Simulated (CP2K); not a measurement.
**C2H6SSi (SMILES C=C([SiH3])S) at GFN1-xTB**

Aim: the energy difference between two shapes of C2H6SSi at GFN1-xTB, from 2 runs. 

The calculation is run with CP2K 2026.2.

6 further runs of the same task are left out: 2 that didn't finish, 4 set aside as unsound or not needed.

### Step 1. The structure to begin with

The species is C2H6SSi (10 atoms), meant as a singlet with charge 0. As SMILES, `C=C([SiH3])S`. The shape is that of a GFN2-xTB optimisation. This is one conformer, not always the lowest.

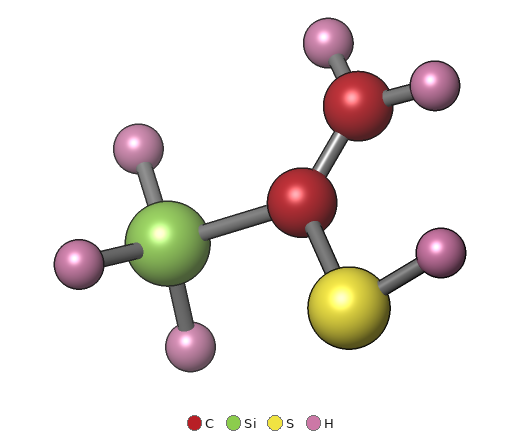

Viewed from a chosen angle; carbon red, silicon green, sulfur yellow, hydrogen pink.

### Step 2. A single-point energy at GFN1-xTB

molecule.xyz reads:

```xyz
10

C     -0.656540     1.294400     0.068110
C      0.095090     0.245160    -0.237890
Si     0.076380    -1.417690     0.666860
S      1.243480     0.290600    -1.583200
H     -1.349520     1.246620     0.890450
H     -0.618750     2.228090    -0.474010
H      1.423370    -1.675900     1.175070
H     -0.311580    -2.452930    -0.290810
H     -0.894950    -1.304150     1.753590
H      0.993010     1.545800    -1.968170
```

qs.inp reads:

```
&GLOBAL
   PROJECT_NAME qs
   RUN_TYPE ENERGY
   PRINT_LEVEL MEDIUM
&END GLOBAL

&FORCE_EVAL
   METHOD Quickstep
   &DFT
      &QS
         METHOD XTB
         EPS_DEFAULT 1.0E-10
         &XTB
            GFN_TYPE 1
            CHECK_ATOMIC_CHARGES F
         &END XTB
      &END QS
      &POISSON
         PERIODIC NONE
         POISSON_SOLVER ANALYTIC
      &END POISSON
      &SCF
         SCF_GUESS ATOMIC
         EPS_SCF 1.0E-06
         MAX_SCF 80
         ADDED_MOS 8
         &DIAGONALIZATION
            ALGORITHM STANDARD
         &END DIAGONALIZATION
         &MIXING
            METHOD BROYDEN_MIXING
            ALPHA 0.4
            NBUFFER 8
         &END MIXING
         &SMEAR ON
            METHOD FERMI_DIRAC
            ELECTRONIC_TEMPERATURE [K] 300
         &END SMEAR
      &END SCF
      &PRINT
         &MOMENTS
            PERIODIC F
            REFERENCE COM
            MAX_MOMENT 1
         &END MOMENTS
         &MO ON
            ENERGIES T
            OCCUPATION_NUMBERS T
            NDIGITS 6
            &EACH
               QS_SCF 0
            &END EACH
            ADD_LAST NUMERIC
         &END MO
         &HIRSHFELD OFF
         &END HIRSHFELD
      &END PRINT
   &END DFT
   ! structure
   &SUBSYS
      &CELL
         ABC 12.8 14.7 13.7
         PERIODIC NONE
      &END CELL
      &TOPOLOGY
         COORD_FILE_NAME molecule.xyz
         COORD_FILE_FORMAT XYZ
         &CENTER_COORDINATES
         &END CENTER_COORDINATES
      &END TOPOLOGY
   &END SUBSYS
&END FORCE_EVAL
```

Run with:

```
$ OMP_NUM_THREADS=1 cp2k.psmp -i qs.inp -o qs.out
```

What it wrote:

```text
CP2K| version string:                                       CP2K version 2026.2
[...]
 GLOBAL| Method name                                                        CP2K
[...]
 GLOBAL| Run type                                                         ENERGY
[...]
                             - Atoms:                                         10
[...]
                             - Spherical basis functions:                     38
[...]
 Number of electrons:                                                         24
[...]
     1 NoMix/Diag. 0.40E+00    0.0     0.26143932       -12.9666657140 -1.30E+01
[...]
    30 Broy./Diag. 0.40E+00    0.0     0.00000043       -12.9845081620 -3.34E-07
  *** SCF run converged in    30 steps ***
[...]
  Fermi energy:                                                -0.29577062399674
[...]
 TB_DIPOLE| Moment [Debye]         -0.20270311       0.83414606      -0.21225802
 TB_DIPOLE| Derivative [a.u.]       0.00000000       0.00000000       0.00000000
[...]
 ENERGY| Total FORCE_EVAL ( QS ) energy [hartree]            -12.984508162009645
[...]
```

It took 0.6 s on 1 thread of Arm Neoverse N1, shared host; peak memory 0.15 GiB.

### Step 3. The distorted shape at the same level

molecule.xyz reads:

```xyz
10

C     -0.697805     1.306815     0.057212
C      0.068004     0.267172    -0.154771
Si     0.153742    -1.544243     0.774226
S      1.225255     0.318697    -1.629587
H     -1.400384     1.239251     0.927685
H     -0.545385     2.269472    -0.438540
H      1.432753    -1.816234     1.156183
H     -0.375229    -2.434081    -0.337827
H     -0.886208    -1.271599     1.633267
H      0.970106     1.569421    -2.106694
```

gas.inp reads:

```
&global
  project gas
  run_type ENERGY
  print_level MEDIUM
&end global

&force_eval
  method Quickstep
  &dft
    charge 0
    multiplicity 1
    &qs
      method XTB
      eps_default 1.0E-10
      &xtb
        gfn_type 1
        check_atomic_charges F
      &end xtb
    &end qs
    &poisson
      periodic NONE
      poisson_solver ANALYTIC
    &end poisson
    &scf
      scf_guess ATOMIC
      eps_scf 1.0E-06
      max_scf 80
      added_mos 8
      &diagonalization
        algorithm STANDARD
      &end diagonalization
      &mixing
        method BROYDEN_MIXING
        alpha 0.4
        nbuffer 8
      &end mixing
      &smear ON
        method FERMI_DIRAC
        electronic_temperature [K] 300
      &end smear
    &end scf
    &print
      &moments
        periodic F
        reference COM
        max_moment 1
      &end moments
      &mo ON
        energies T
        occupation_numbers T
        ndigits 6
        &each
          qs_scf 0
        &end each
        add_last NUMERIC
      &end mo
      &hirshfeld OFF
      &end hirshfeld
    &end print
  &end dft
  &subsys
    &cell
      abc [angstrom] 12.8 14.7 13.7
      periodic NONE
    &end cell
    &topology
      coord_file_name molecule.xyz
      coord_file_format XYZ
      &center_coordinates
      &end center_coordinates
    &end topology
  &end subsys
&end force_eval
```

Run with:

```
$ OMP_NUM_THREADS=1 cp2k.psmp -i gas.inp -o gas.out
```

What it wrote:

```text
CP2K| version string:                                       CP2K version 2026.2
[...]
 GLOBAL| Method name                                                        CP2K
[...]
 GLOBAL| Run type                                                         ENERGY
[...]
                             - Atoms:                                         10
[...]
                             - Spherical basis functions:                     38
[...]
 Number of electrons:                                                         24
[...]
     1 NoMix/Diag. 0.40E+00    0.0     0.30414335       -12.9309754906 -1.29E+01
[...]
    61 Broy./Diag. 0.40E+00    0.0     0.00000082       -12.9570850151  4.61E-07
  *** SCF run converged in    61 steps ***
[...]
  Fermi energy:                                                -0.28788887172133
[...]
 TB_DIPOLE| Moment [Debye]         -0.13302636       0.14627099       0.62967113
 TB_DIPOLE| Derivative [a.u.]       0.00000000       0.00000000       0.00000000
[...]
 ENERGY| Total FORCE_EVAL ( QS ) energy [hartree]            -12.957085015062523
[...]
```

Run time: 0.66 s. Hardware: 1 thread of Arm Neoverse N1, shared host; peak memory 0.15 GiB.

### Step 4. Outcome

At GFN1-xTB:

```
                                                  quantity         value
                                 first shape: total energy  -12.98451 Eh
    first shape: dipole moment (from atomic charges alone)        0.88 D
                                  first shape: HOMO energy     -10.92 eV
                                  first shape: LUMO energy      -7.15 eV
                                first shape: HOMO–LUMO gap       3.77 eV
                            first shape: dispersion energy  -9.95 kJ/mol
                             distorted shape: total energy  -12.95709 Eh
distorted shape: dipole moment (from atomic charges alone)        0.66 D
                              distorted shape: HOMO energy     -10.66 eV
                              distorted shape: LUMO energy      -6.94 eV
                            distorted shape: HOMO–LUMO gap       3.72 eV
                        distorted shape: dispersion energy  -9.85 kJ/mol
                    energy change with the atoms displaced      0.746 eV
```

With the atoms displaced the energy rises by 0.75 eV (17.2 kcal/mol). The first shape isn't relaxed at this level, so the change isn't measured from a minimum. The dipole (first shape) comes from point charges on the atoms alone, without atomic dipoles, so it is partial. The dipole (distorted shape) comes from point charges on the atoms alone, without atomic dipoles, so it is partial.
